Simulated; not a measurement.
# The crystal structure of InGa₃P₄

InGa₃P₄, cubic, space group P4̄3m (No. 215); a = 5.567 Å. Cell and atoms were relaxed with r²SCAN.

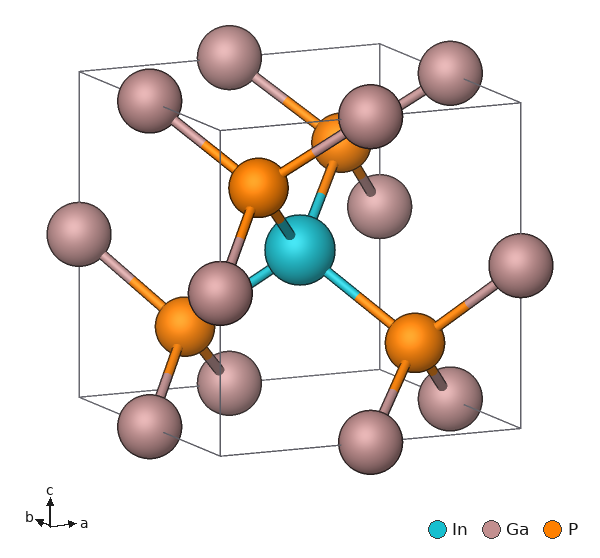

The picture shows more atoms than one cell owns: a corner is shared by eight cells, an edge by four and a face by two. That gives:

```
element       place  drawn  share of each  atoms
     In      inside      1              1      1
     Ga  on an edge     12            1/4      3
      P      inside      4              1      4
```

So the cell holds 1 In, 3 Ga and 4 P, which is one formula unit of InGa₃P₄.

Its volume is 172.49 Å³ and the atoms in it weigh 447.88 u, so the density is 447.88 × 1.6605 / 172.49 = 4.31 g/cm³.

This arrangement was built for the calculation; it isn't taken from a measured crystal.

Run time: 2.9 s on 8 threads of Intel Xeon Platinum 8581C at 2.30GHz (Emerald Rapids), shared host (cell relaxation, r2SCAN, InGa3P4, 8 atoms, k-mesh 4×4×4, cutoff 500 eV).
